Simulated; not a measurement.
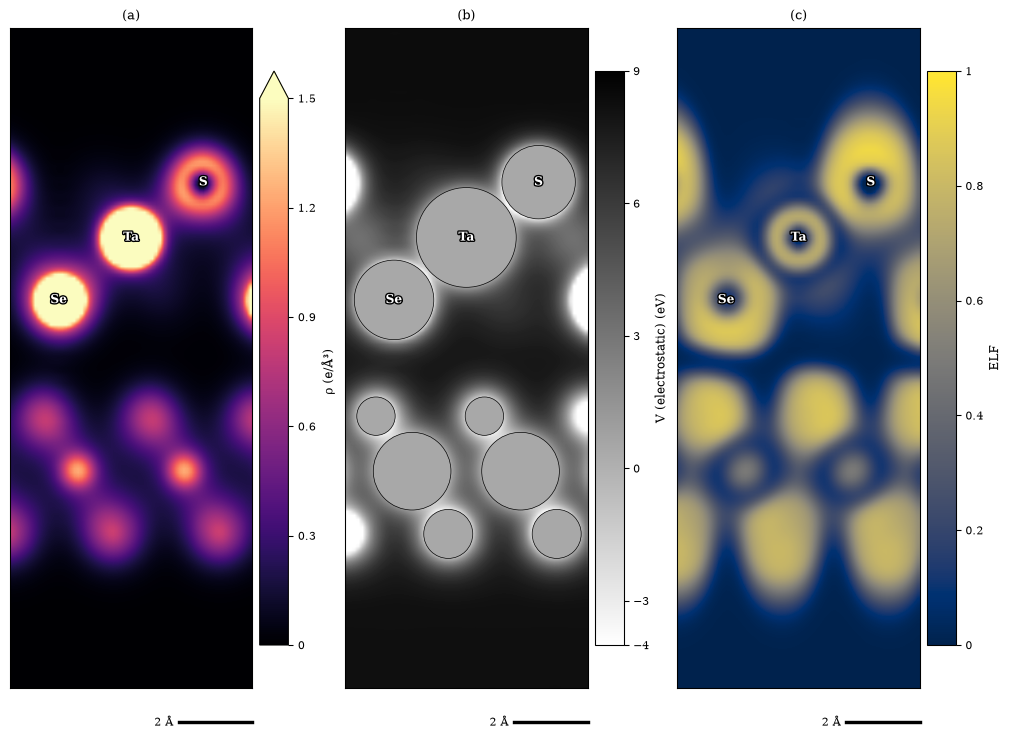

TaSeS (slab). (a) valence electron density; (b) electrostatic potential energy of an electron; (c) electron localisation function on the (110) plane of the calculation cell, a cut from vacuum to vacuum. Grey discs cover the atomic cores in the potential map.

These are results of an electronic-structure code, DFT PBE+D3(BJ), scalar-relativistic, plane waves, PAW, not measurements.

### Describe what can be read from this map.

- Atoms in the plane: Ta, S and Se.
- Atoms just off the plane (Ta, 0.9 Å away, S, 0.9 Å away and Se, 0.9 Å away) can leave unmarked features too.
- Ta–S (2.47 Å): ρ is about 0.53 e/Å³ halfway; the ELF peaks at about 0.85 in the valence shell of S, 0.8 Å from its nucleus, and is about 0.40 at the midpoint.
- Ta–Se (2.60 Å): the density is about 0.47 e/Å³ at the midpoint; the ELF is about 0.45 at the midpoint.
- The density dies away to nearly zero in the vacuum.
- The features right at Ta lie inside the PAW spheres, where the map follows smoothed inner orbitals and isn't to be read closely.
- Outside the cores the potential energy rises away from the atoms and is highest in the vacuum; its zero is arbitrary.

Run time: the PBE+D3(BJ) relaxation behind this (6 atoms in its input) took 83 s of wall time on one thread of Intel Xeon 6975P-C (Granite Rapids), with a peak memory of 0.72 GiB. Command: `dft run input.yaml --threads 1 --pin off --max-ram 3072MiB --backend cpu --events-out ev --progress --plain --runs-dir out`. The host was shared, and the program was a development build.
